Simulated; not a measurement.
# Density of states of amorphous TaO₂.₅₀ by PBEsol, PBE, r²SCAN and HSE06

Amorphous TaO₂.₅₀. The cell has 84 atoms. It was melted and quenched with a machine-learned potential, then relaxed with PBE. The same atoms were then run with PBEsol, PBE, r²SCAN and HSE06, each at the Γ point alone. Each curve has its zero at its own highest filled level.

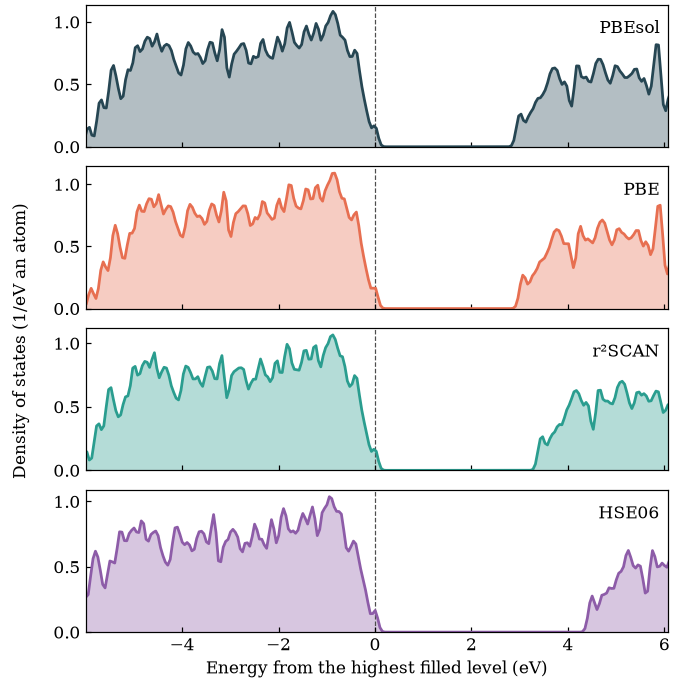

| functional | gap (eV) |
| --- | --- |
| PBEsol | 2.97 |
| PBE | 3.04 |
| r²SCAN | 3.42 |
| HSE06 | 4.46 |

From PBEsol to HSE06 the gap grows by 1.49 eV, from 2.97 to 4.46 eV. Spin–orbit coupling is left out.

Values given without a source come from calculations.

Wall times of the underlying runs (SCF and DOS, Ta2O5, 84 atoms, k-mesh 1×1×1), all on 4 threads of Arm Neoverse V2, shared host:

| level | cutoff | wall time |
| --- | --- | --- |
| PBE | 420 eV | 21 s |
| HSE06 | 420 eV | 4.8 min |
| r2SCAN | 500 eV | 45 s |
| PBEsol | 420 eV | 19 s |
